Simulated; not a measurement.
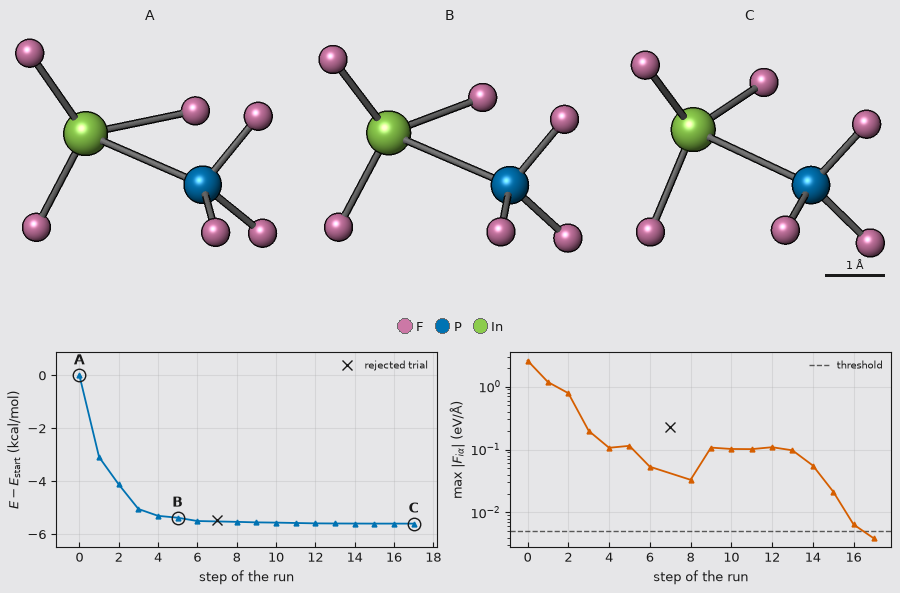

Frames of a relaxation of InPF6, marked on the history of the run. Style: ball-and-stick. Shown at a tilt.

The start comes from GFN2-xTB.

The calculation used RKS PBE0-D4/def2-TZVP.

The input:
```yaml
crystal:
  periodic: [false, false, false]
  atoms:
    - {symbol: F, position_ang: [1.074090, -1.799120, 1.440260]}
    - {symbol: P, position_ang: [0.675720, -0.770440, 0.297800]}
    - {symbol: F, position_ang: [0.722060, -1.822890, -0.855150]}
    - {symbol: F, position_ang: [2.119030, -0.201650, 0.118690]}
    - {symbol: In, position_ang: [-1.150750, 1.110250, -0.177740]}
    - {symbol: F, position_ang: [-0.821000, 2.592800, 1.051960]}
    - {symbol: F, position_ang: [0.233760, 0.728580, -1.564410]}
    - {symbol: F, position_ang: [-2.852920, 0.162470, -0.311410]}
basis:
  gaussian: {orbitals: def2-TZVP}
hamiltonian: {xc: pbe0, dispersion: d4}
relax: {f_tol: 0.005, max_steps: 150}
```

Launched with:
```bash
dft run in.yaml --threads 4 --pin off --events-out ev --progress --plain --max-ram 11315MiB
```

What happens along the run?

Answer. After 16 accepted moves (17 points after the start) the energy has fallen by 5.60 kcal/mol. The largest force component goes from 2.6 to 0.0039 eV/Å. The line search rejected the trial step at point 7 of the run, counted from 0. The atom that moves furthest after the best rigid fit is F7 (1.12 Å). By element the largest moves are F 1.12 Å, In 0.19 Å, P 0.15 Å. Some distances before and after: P2–In5 2.664 → 2.790 Å, In5–F7 1.996 → 1.935 Å, F1–P2 1.588 → 1.543 Å, P2–F3 1.562 → 1.543 Å. Among the angles between lasting bonds that change: P2–In5–F7 60.9° → 94.9°, F1–P2–In5 139.2° → 117.1°, P2–In5–F6 107.9° → 94.5°. From step 0 to 5: F7 moves most (0.51 Å), energy −5.37 kcal/mol. From step 5 to 17: F7 moves most (0.60 Å), energy −0.22 kcal/mol.

```tsv
step	E − E(0), kcal/mol	largest force component, eV/Å	note
0	0.00	2.5789	
1	-3.08	1.1785	
2	-4.12	0.7842	
3	-5.04	0.1978	
4	-5.30	0.1065	
5	-5.37	0.1144	
6	-5.50	0.0533	
7	-5.45	0.2255	rejected
8	-5.53	0.0330	
9	-5.55	0.1072	
10	-5.56	0.1020	
11	-5.57	0.1014	
12	-5.59	0.1088	
13	-5.59	0.0971	
14	-5.59	0.0557	
15	-5.60	0.0215	
16	-5.60	0.0064	
17	-5.60	0.0039
```

The PBE0-D4/def2-TZVP relaxation behind this (8 atoms in its input) needed 48 s (wall time) on 4 threads of AMD EPYC 9R45. The host was shared with other jobs. The program was a development build.
